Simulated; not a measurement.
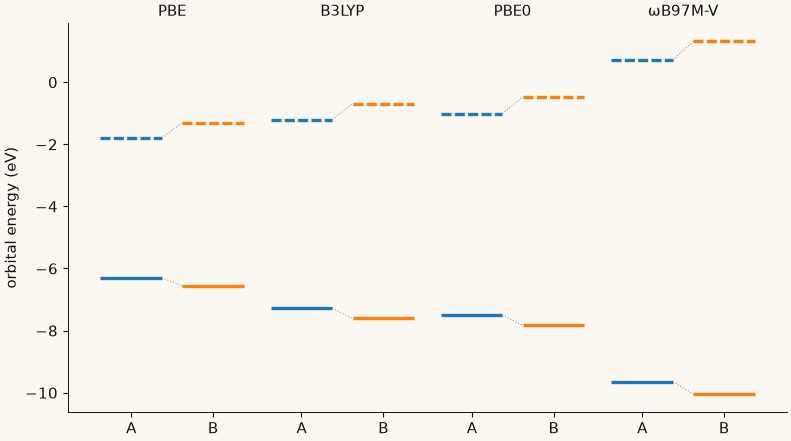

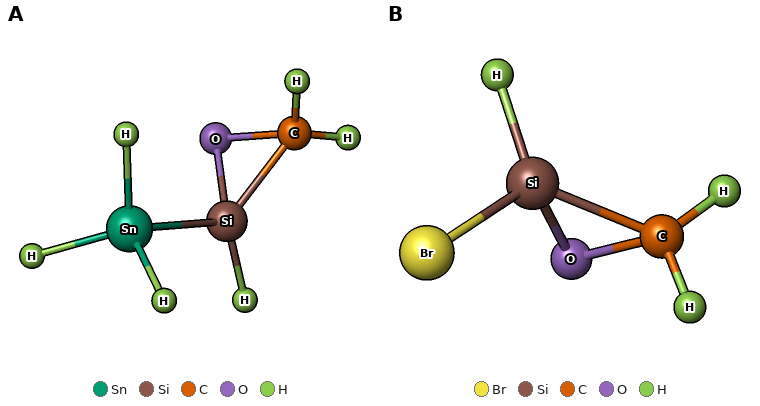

One change: A, CH₆OSiSn (SMILES [SnH3][Si@@H]1CO1), becomes B, CH₃BrOSi (SMILES Br[Si@H]1CO1). SnH₃ on Si is replaced by Br. HOMO (solid) and LUMO (dashed) computed in def2-TZVPP at PBE0-D4/def2-TZVP geometries, both minima by their frequencies, gas phase. Empty levels above zero depend strongly on the basis.

Q: What does the change do to HOMO and LUMO?

A: PBE: the HOMO falls by 0.25 eV, the LUMO rises by 0.49 eV, and the separation goes from 4.51 to 5.24 eV. B3LYP: the HOMO falls by 0.33 eV, the LUMO rises by 0.52 eV, and the separation goes from 6.07 to 6.92 eV. PBE0: the HOMO falls by 0.34 eV, the LUMO rises by 0.54 eV, and the separation goes from 6.48 to 7.36 eV. ωB97M-V: the HOMO falls by 0.41 eV, the LUMO rises by 0.60 eV, and the separation goes from 10.36 to 11.37 eV.

Q: Do the functionals agree on the effect?

A: They agree on the direction for both levels; the HOMO shift lies between −0.41 and −0.25 eV and the LUMO shift between 0.49 and 0.60 eV, while the separations themselves differ by up to 6.1 eV between functionals.

Note: core potentials past krypton; spin-orbit coupling is left out, and with Sn it can shift these values.
